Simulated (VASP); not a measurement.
# WS2 on 10 metals, part 2 of 3

How strongly do Au, Ag, Al, Pd, Pt, Ir, Rh, Ru, Os and Zn bind WS2, and where do they put its Fermi level?

VASP 6.6.1, plane waves and PAW; the level of theory is named at each step.

So far: The starting structure; Relax the free sheet, PBE; Levels of the free sheet, PBE; Relax the metal slab, PBE.

**5. Work function of the metal, PBE**

Level: PBE with D3(BJ); plane waves and PAW (Ru_pv).

INCAR reads:

```
SYSTEM = Ru
PREC = Normal
ENCUT = 330
EDIFF = 1E-06
NELM = 120
ISMEAR = 1
SIGMA = 0.1
LREAL = Auto
ALGO = Fast
GGA = PE
IVDW = 12
NBANDS = 138
LASPH = .TRUE.
LORBIT = 11
LWAVE = .FALSE.
LCHARG = .FALSE.
KPAR = 4
IDIPOL = 3
LDIPOL = .TRUE.
DIPOL = 0.5 0.5 0.382
LVHAR = .TRUE.
LVACPOTAV = .TRUE.
NEDOS = 1500
```

POSCAR reads:

```
Ru
1.0
    4.7349934200      2.7337497260      0.0000000000
   -4.7349934200      2.7337497260      0.0000000000
    0.0000000000      0.0000000000     29.2112794620
Ru
16
Selective dynamics
Direct
    0.0000000000      0.0000000000      0.2738668130  F F F
    0.0000000000      0.5000000000      0.2738668130  F F F
    0.5000000000      0.0000000000      0.2738668130  F F F
    0.5000000000      0.5000000000      0.2738668130  F F F
    0.1666666670      0.3333333330      0.3464003750  F F F
    0.1666666670      0.8333333330      0.3464003750  F F F
    0.6666666670      0.3333333330      0.3464003750  F F F
    0.6666666670      0.8333333330      0.3464003750  F F F
    0.0000000000      0.0000000000      0.4188449071  T T T
    0.0000000000      0.5000000000      0.4188449071  T T T
    0.5000000000      0.0000000000      0.4188449071  T T T
    0.5000000000      0.5000000000      0.4188449071  T T T
    0.1666666670      0.3333333330      0.4892823089  T T T
    0.1666666670      0.8333333330      0.4892823089  T T T
    0.6666666670      0.3333333330      0.4892823089  T T T
    0.6666666670      0.8333333330      0.4892823089  T T T
```

KPOINTS reads:

```
Automatic mesh
0
Gamma
9 9 1
0 0 0
```

Potentials, in the order of the species: Ru_pv (PBE family, release 64).

Command:

```
> mpirun -np 4 vasp_std
```

The log of the run:

```text
[... set-up lines as in an earlier step ...]
 entering main loop
       N       E                     dE             d eps       ncg     rms          rms(c)
DAV:   1     0.156946262492E+04    0.15695E+04   -0.11893E+05  4528   0.105E+03
DAV:   2    -0.930301592484E+02   -0.16625E+04   -0.15882E+04  3624   0.362E+02
DAV:   3    -0.147950671545E+03   -0.54921E+02   -0.51535E+02  3942   0.597E+01
DAV:   4    -0.149810975125E+03   -0.18603E+01   -0.18339E+01  4126   0.889E+00
[...]
RMM:  26    -0.139096027189E+03   -0.66807E-05   -0.36222E-07  1747   0.107E-03    0.241E-03
RMM:  27    -0.139096028474E+03   -0.12856E-05   -0.12047E-07  1217   0.744E-04    0.239E-03
RMM:  28    -0.139096029131E+03   -0.65652E-06   -0.55468E-08   908   0.629E-04
 [... a notice as in an earlier step ...]

   1 F= -.14630737E+03 E0= -.14631152E+03  d E =0.124513E-01
```

Run time: 3 min. Hardware: 4 MPI ranks of Intel Xeon Platinum 8259CL at 2.50GHz (Skylake/Cascade Lake), shared host; peak memory 2.1 GiB; 12 min of CPU time.

OUTCAR, selected parts (step 5):

```text
 Edisp (eV)   -7.21134

  Total     -25.51319   -25.51319    -7.50117     0.00000     0.00000     0.00000
  in kB     -54.05260   -54.05260   -15.89208     0.00000     0.00000     0.00000
  external pressure =      -41.33 kB  Pullay stress =        0.00 kB

 POSITION                                       TOTAL-FORCE (eV/Angst)
 -----------------------------------------------------------------------------------
      0.00000      0.00000      8.00000        -0.000000      0.000000      0.533374
     -2.36750      1.36687      8.00000        -0.000000      0.000000      0.533374
      2.36750      1.36687      8.00000        -0.000000      0.000000      0.533374
      0.00000      2.73375      8.00000        -0.000000      0.000000      0.533374
     -0.78917      1.36687     10.11880         0.000000     -0.000000     -0.528637
     -3.15666      2.73375     10.11880         0.000000     -0.000000     -0.528637
      1.57833      2.73375     10.11880        -0.000000      0.000000     -0.528637
     -0.78917      4.10062     10.11880        -0.000000      0.000000     -0.528637
      0.00000      0.00000     12.23500         0.000000      0.000000      0.017919
     -2.36750      1.36687     12.23500         0.000000      0.000000      0.017919
      2.36750      1.36687     12.23500        -0.000000      0.000000      0.017919
      0.00000      2.73375     12.23500         0.000000     -0.000000      0.017919
     -0.78917      1.36687     14.29256        -0.000000     -0.000000     -0.022656
     -3.15666      2.73375     14.29256         0.000000      0.000000     -0.022656
      1.57833      2.73375     14.29256         0.000000     -0.000000     -0.022656
     -0.78917      4.10062     14.29256         0.000000      0.000000     -0.022656
 -----------------------------------------------------------------------------------
    total drift:                               -0.000024     -0.000002     -0.060008

  FREE ENERGIE OF THE ION-ELECTRON SYSTEM (eV)
  ---------------------------------------------------
  free  energy   TOTEN  =      -146.3073698911 eV

  energy  without entropy=     -146.3198211524  energy(sigma->0) =     -146.31152031

[... 1 part as in an earlier step ...]

[... 2 further parts left out ...]
[key lines of the parts left out:]
E-fermi :   0.1518
```

Read from the output:

```
energy(sigma→0) of the program      : -146.3115 eV
work function, upper and lower side : 5.02, 5.06 eV
```

VASP warns that it found no field-free region by its own threshold; the planar potential, read 60 % of the way from the top atom to the cell's edge, stands at 5.02 eV above the Fermi level.

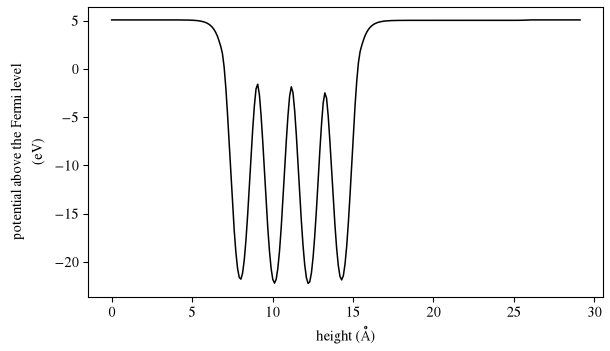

Planar average of the electrostatic potential.

**6. Relax the contact, PBE**

The sheet is set on the slab and relaxes with the two upper layers.

Level: PBE with D3(BJ), no spin polarisation; plane waves and PAW (Ru_pv, W_sv, S).

System, named by how it was started: Ru16W3S6 (WS2 on Ru). The cell holds 25 atoms: 16 Ru, 3 W and 6 S. Its edges and angles: a = 5.467 Å, b = 5.467 Å, c = 29.211 Å, α = 90.0°, β = 90.0°, γ = 120.0°. It derives from WS2. WS2 on 4 layers of Ru, the metal strained to the sheet. Vacuum lies along c.

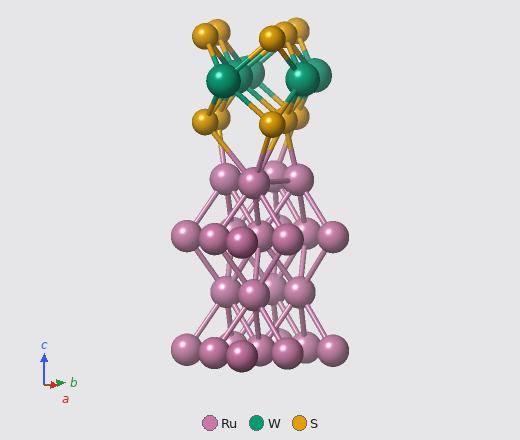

The cell at the end of this step (ruthenium pink, tungsten teal, sulfur orange). Bonds to atoms that aren't drawn are left out. Some periodic images of atoms are drawn too.

INCAR reads:

```
SYSTEM = Ru16W3S6
PREC = Normal
ENCUT = 330
EDIFF = 1E-05
NELM = 120
ISMEAR = 1
SIGMA = 0.1
LREAL = Auto
ALGO = Fast
GGA = PE
IVDW = 12
NBANDS = 176
LASPH = .TRUE.
LORBIT = 11
LWAVE = .FALSE.
LCHARG = .FALSE.
KPAR = 4
IBRION = 2
NSW = 50
ISIF = 2
EDIFFG = -0.03
POTIM = 0.5
MAXMIX = 40
IDIPOL = 3
LDIPOL = .TRUE.
DIPOL = 0.5 0.5 0.473
```

POSCAR reads:

```
Ru16W3S6
1.0
    4.7349934200      2.7337497260      0.0000000000
   -4.7349934200      2.7337497260      0.0000000000
    0.0000000000      0.0000000000     29.2112794620
Ru W S
16 3 6
Selective dynamics
Direct
    0.0000000000      0.0000000000      0.2738668130  F F F
    0.0000000000      0.5000000000      0.2738668130  F F F
    0.5000000000      0.0000000000      0.2738668130  F F F
    0.5000000000      0.5000000000      0.2738668130  F F F
    0.1666666670      0.3333333330      0.3464003750  F F F
    0.1666666670      0.8333333330      0.3464003750  F F F
    0.6666666670      0.3333333330      0.3464003750  F F F
    0.6666666670      0.8333333330      0.3464003750  F F F
    0.0000000000      0.0000000000      0.4188449070  T T T
    0.0000000000      0.5000000000      0.4188449070  T T T
    0.5000000000      0.0000000000      0.4188449070  T T T
    0.5000000000      0.5000000000      0.4188449070  T T T
    0.1666666670      0.3333333330      0.4892823090  T T T
    0.1666666670      0.8333333330      0.4892823090  T T T
    0.6666666670      0.3333333330      0.4892823090  T T T
    0.6666666670      0.8333333330      0.4892823090  T T T
    0.3333333330      0.3333333330      0.6357135010  T T T
    0.6666666670      0.0000000000      0.6357135010  T T T
    0.0000000000      0.6666666670      0.6357135010  T T T
    0.3333333330      0.0000000000      0.5817123580  T T T
    0.6666666670      0.6666666670      0.5817123580  T T T
    0.0000000000      0.3333333330      0.5817123580  T T T
    0.3333333330      0.0000000000      0.6897146450  T T T
    0.6666666670      0.6666666670      0.6897146450  T T T
    0.0000000000      0.3333333330      0.6897146450  T T T
```

KPOINTS reads:

```
Automatic mesh
0
Gamma
6 6 1
0 0 0
```

PAW data sets: Ru_pv, W_sv and S (PBE family, release 64).

Command:

```
> mpirun -np 4 vasp_std
```

The log of the run:

```text
[banner, memory and clock lines left out]
running    4 mpi-ranks, on    1 nodes
[...]
LDA part: xc-table for (Slater+PW92), standard interpolation
 POSCAR, INCAR and KPOINTS ok, starting setup
[...]
entering main loop
       N       E                     dE             d eps       ncg     rms          rms(c)
DAV:   1     0.256877417955E+04    0.25688E+04   -0.15348E+05  3648   0.119E+03
DAV:   2    -0.743537673538E+02   -0.26431E+04   -0.25457E+04  3088   0.408E+02
DAV:   3    -0.218959698958E+03   -0.14461E+03   -0.13688E+03  3784   0.826E+01
DAV:   4    -0.225463862560E+03   -0.65042E+01   -0.64053E+01  3520   0.148E+01
[...]
RMM:   8    -0.457235085168E+03    0.40116E+03   -0.17965E+02  3530   0.166E+01    0.829E+01
RMM:   9    -0.276103460189E+03    0.18113E+03   -0.49880E+01  3360   0.112E+01    0.609E+01
RMM:  10    -0.260343087952E+03    0.15760E+02   -0.87409E+01  3921   0.128E+01    0.562E+01
[... 100 further cycles ...]
[...]
|                                                                             |

   1 F= -.22227503E+03 E0= -.22227353E+03  d E =-.222275E+03
[... from here on, the cycles between the ionic steps are left out ...]
   2 F= -.22236031E+03 E0= -.22235822E+03  d E =-.852850E-01
   4 F= -.22238240E+03 E0= -.22237986E+03  d E =-.107373E+00
   7 F= -.22251253E+03 E0= -.22250845E+03  d E =-.533486E-01
  10 F= -.22257526E+03 E0= -.22257085E+03  d E =-.116080E+00
  13 F= -.22265770E+03 E0= -.22265479E+03  d E =-.392670E-01
  16 F= -.22269001E+03 E0= -.22268805E+03  d E =-.715810E-01
  19 F= -.22279319E+03 E0= -.22279178E+03  d E =-.103177E+00
  22 F= -.22288947E+03 E0= -.22288814E+03  d E =-.810434E-01
  25 F= -.22292056E+03 E0= -.22291926E+03  d E =-.161941E-01
  28 F= -.22294104E+03 E0= -.22293921E+03  d E =-.435579E-02
  31 F= -.22294135E+03 E0= -.22293950E+03  d E =-.466940E-02
  34 F= -.22294334E+03 E0= -.22294151E+03  d E =-.470498E-03
  35 F= -.22294339E+03 E0= -.22294155E+03  d E =-.511421E-03
  36 F= -.22294358E+03 E0= -.22294172E+03  d E =-.196752E-03
[...]
trial-energy change:   -0.000197  1 .order   -0.000173   -0.000197   -0.000150
 step:   3.1629(harm=  3.3701)  dis= 0.00572  next Energy=  -222.943804 (dE=-0.419E-03)
 reached required accuracy - stopping structural energy minimisation
```

Wall time 51 min (4 MPI ranks); peak memory 2.3 GiB.

Parts of OUTCAR (step 6):

```text
 Edisp (eV)  -12.01888

 Edisp (eV)  -12.01826

  Total     -21.05610   -21.05610    -6.74920    -0.00001    -0.00000    -0.00000
  in kB     -44.60976   -44.60976   -14.29894    -0.00003    -0.00000    -0.00000
  external pressure =      -34.51 kB  Pullay stress =        0.00 kB

 POSITION                                       TOTAL-FORCE (eV/Angst)
 -----------------------------------------------------------------------------------
      0.00000      0.00000      8.00000         0.000000     -0.000000      0.428838
     -2.36750      1.36687      8.00000        -0.037294     -0.039669      0.589613
      2.36750      1.36687      8.00000        -0.015707      0.052132      0.589613
      0.00000      2.73375      8.00000         0.053001     -0.012463      0.589613
     -0.78917      1.36687     10.11880        -0.009203      0.013629     -0.526501
     -3.15666      2.73375     10.11880         0.016404      0.001155     -0.526501
      1.57833      2.73375     10.11880         0.000000     -0.000000     -0.766919
     -0.78917      4.10062     10.11880        -0.007202     -0.014784     -0.526501
     -0.00000      0.00000     12.21644         0.000000     -0.000000      0.006374
      2.35158      4.10742     12.22645         0.000059      0.002171      0.002312
      2.38134      1.37726     12.22645         0.001851     -0.001137      0.002312
      0.00207      2.71657     12.22645        -0.001910     -0.001034      0.002312
     -0.86327      1.33076     14.29827        -0.001642     -0.000688      0.002796
     -3.15089      2.81599     14.29827         0.000225      0.001765      0.002796
[...]
-----------------------------------------------------------------------------------
    total drift:                               -0.000022      0.000492      0.016789

  FREE ENERGIE OF THE ION-ELECTRON SYSTEM (eV)
  ---------------------------------------------------
  free  energy   TOTEN  =      -222.9435822165 eV

  energy  without entropy=     -222.9380077824  energy(sigma->0) =     -222.94172407

[... 2 parts as in an earlier step ...]

[... 2 further parts left out ...]
[key lines of the parts left out:]
E-fermi :   3.0520
```

Numbers from this step:

```
energy(sigma→0) of the program : -222.9417 eV
ionic steps                    : 36
```

**7. Levels of the contact, PBE**

The shift of the core potential in the sheet carries its free levels over.

Level: PBE with D3(BJ), no spin polarisation; plane waves and PAW (Ru_pv, W_sv, S).

INCAR reads:

```
SYSTEM = Ru16W3S6
PREC = Normal
ENCUT = 330
EDIFF = 1E-06
NELM = 120
ISMEAR = 1
SIGMA = 0.1
LREAL = .FALSE.
ALGO = Fast
GGA = PE
IVDW = 12
NBANDS = 176
LASPH = .TRUE.
LORBIT = 11
LWAVE = .FALSE.
LCHARG = .TRUE.
KPAR = 4
IDIPOL = 3
LDIPOL = .TRUE.
DIPOL = 0.5 0.5 0.468
LVHAR = .TRUE.
LVACPOTAV = .TRUE.
NEDOS = 1500
```

POSCAR reads:

```
Ru16W3S6
1.0
    4.7349934200      2.7337497260      0.0000000000
   -4.7349934200      2.7337497260      0.0000000000
    0.0000000000      0.0000000000     29.2112794620
Ru W S
16 3 6
Selective dynamics
Direct
    0.0000000000      0.0000000000      0.2738668130  F F F
    0.0000000000      0.5000000000      0.2738668130  F F F
    0.5000000000      0.0000000000      0.2738668130  F F F
    0.5000000000      0.5000000000      0.2738668130  F F F
    0.1666666670      0.3333333330      0.3464003750  F F F
    0.1666666670      0.8333333330      0.3464003750  F F F
    0.6666666670      0.3333333330      0.3464003750  F F F
    0.6666666670      0.8333333330      0.3464003750  F F F
    0.0000000000      0.0000000000      0.4182096814  T T T
    0.9995622896      0.5029238717      0.4185522556  T T T
    0.5033615821      0.0004377104      0.4185522556  T T T
    0.4970761283      0.4966384179      0.4185522556  T T T
    0.1522351848      0.3345532178      0.4894776109  T T T
    0.1823180340      0.8477648152      0.4894776109  T T T
    0.6666666670      0.3333333330      0.4885550228  T T T
    0.6654467822      0.8176819660      0.4894776109  T T T
    0.3334185417      0.3338170722      0.6207919332  T T T
    0.6661829278      0.9996014695      0.6207919332  T T T
    0.0003985305      0.6665814583      0.6207919332  T T T
    0.3319704652      0.9991602877      0.5658482831  T T T
    0.6671898225      0.6680295348      0.5658482831  T T T
    0.0008397123      0.3328101775      0.5658482831  T T T
    0.3332877815      0.0003236104      0.6746437153  T T T
    0.6670358289      0.6667122185      0.6746437153  T T T
    0.9996763896      0.3329641711      0.6746437153  T T T
```

KPOINTS reads:

```
Automatic mesh
0
Gamma
9 9 1
0 0 0
```

Command:

```
> mpirun -np 4 vasp_std
```

The log of the run:

```text
[banner, memory and clock lines left out]
running    4 mpi-ranks, on    1 nodes
[...]
|                                                                             |
|               ----> ADVICE to this user running VASP <----                  |
|                                                                             |
|     You have a (more or less) 'large supercell' and for larger cells it     |
|     might be more efficient to use real-space projection operators.         |
|     Therefore, try LREAL= Auto in the INCAR file.                           |
|     Mind: For very accurate calculation, you might also keep the            |
|     reciprocal projection scheme (i.e. LREAL=.FALSE.).                      |
|                                                                             |

 LDA part: xc-table for (Slater+PW92), standard interpolation
 POSCAR, INCAR and KPOINTS ok, starting setup
[...]
entering main loop
       N       E                     dE             d eps       ncg     rms          rms(c)
DAV:   1     0.257688155381E+04    0.25769E+04   -0.15374E+05  6792   0.119E+03
DAV:   2    -0.732093358674E+02   -0.26501E+04   -0.25528E+04  5752   0.409E+02
DAV:   3    -0.219022233195E+03   -0.14581E+03   -0.13816E+03  7104   0.830E+01
DAV:   4    -0.225478396991E+03   -0.64562E+01   -0.63544E+01  6456   0.149E+01
[...]
RMM:  42    -0.210849806556E+03   -0.30615E-05   -0.25363E-07  2158   0.645E-04    0.322E-03
RMM:  43    -0.210849807862E+03   -0.13062E-05   -0.14188E-07  1924   0.601E-04    0.308E-03
RMM:  44    -0.210849808655E+03   -0.79306E-06   -0.13246E-07  2059   0.600E-04
 [... a notice as in an earlier step ...]

   1 F= -.22286807E+03 E0= -.22286663E+03  d E =-.431278E-02
```

The job ended after 16 min (4 MPI ranks; peak memory 3.2 GiB; 66 min of CPU time).

OUTCAR, selected parts (step 7):

```text
 Edisp (eV)  -12.01826

  Total     -20.65642   -20.65642    -7.11040    -0.00001    -0.00000     0.00000
  in kB     -43.76299   -43.76299   -15.06419    -0.00003    -0.00000     0.00000
  external pressure =      -34.20 kB  Pullay stress =        0.00 kB

 POSITION                                       TOTAL-FORCE (eV/Angst)
 -----------------------------------------------------------------------------------
      0.00000      0.00000      8.00000        -0.000000     -0.000000      0.505972
     -2.36750      1.36687      8.00000        -0.028445     -0.024526      0.663751
      2.36750      1.36687      8.00000        -0.007018      0.036897      0.663751
      0.00000      2.73375      8.00000         0.035463     -0.012371      0.663751
     -0.78917      1.36687     10.11880        -0.026973      0.042648     -0.595875
     -3.15666      2.73375     10.11880         0.050421      0.002035     -0.595875
      1.57833      2.73375     10.11880        -0.000000     -0.000000     -0.811324
     -0.78917      4.10062     10.11880        -0.023448     -0.044683     -0.595875
      0.00000      0.00000     12.21644        -0.000000     -0.000000      0.020821
      2.35158      4.10742     12.22645        -0.026208     -0.044607      0.013696
      2.38134      1.37726     12.22645        -0.025527      0.045001      0.013696
      0.00207      2.71657     12.22645         0.051735     -0.000393      0.013696
     -0.86327      1.33076     14.29827         0.001007      0.000536     -0.034425
     -3.15089      2.81599     14.29827        -0.000039     -0.001140     -0.034425
[...]
-----------------------------------------------------------------------------------
    total drift:                               -0.000023      0.000495      0.003080

  FREE ENERGIE OF THE ION-ELECTRON SYSTEM (eV)
  ---------------------------------------------------
  free  energy   TOTEN  =      -222.8680671852 eV

  energy  without entropy=     -222.8637544043  energy(sigma->0) =     -222.86662959

[... 1 part as in an earlier step ...]

[... 2 further parts left out ...]
[key lines of the parts left out:]
E-fermi :   3.0799
```

Numbers from this step:

| Quantity | Value |
| --- | --- |
| energy(sigma→0) of the program | -222.8666 eV |
| work function, upper and lower side | 4.47, 4.93 eV |

VASP warns that it found no field-free region by its own threshold; the planar potential, read 60 % of the way from the top atom to the cell's edge, stands at 4.47 eV above the Fermi level.

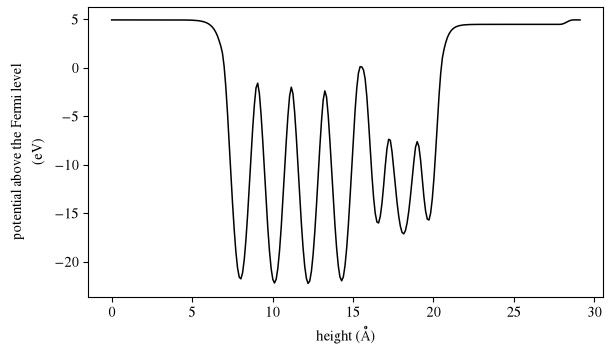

Planar average of the electrostatic potential. The step near the cell's edge is that of the dipole correction.

[end of part 2 of 3]

[Lines on the potential files, build, host, timing and source positions are cut from VASP's logs without a mark.]

[Logs are printed without paths, hosts, clocks, repeated set-up lines and the standing remarks that a program may print on its own settings, such as how far it seeks lower states.]

[Hosts, paths, dates, database ids (printed as entryN), source tags and the programs' standing remarks are cut or masked in the printed files.]

[In band tables of VASP the shares of atoms and orbitals are scaled to a sum of 1 inside the atoms' spheres.]
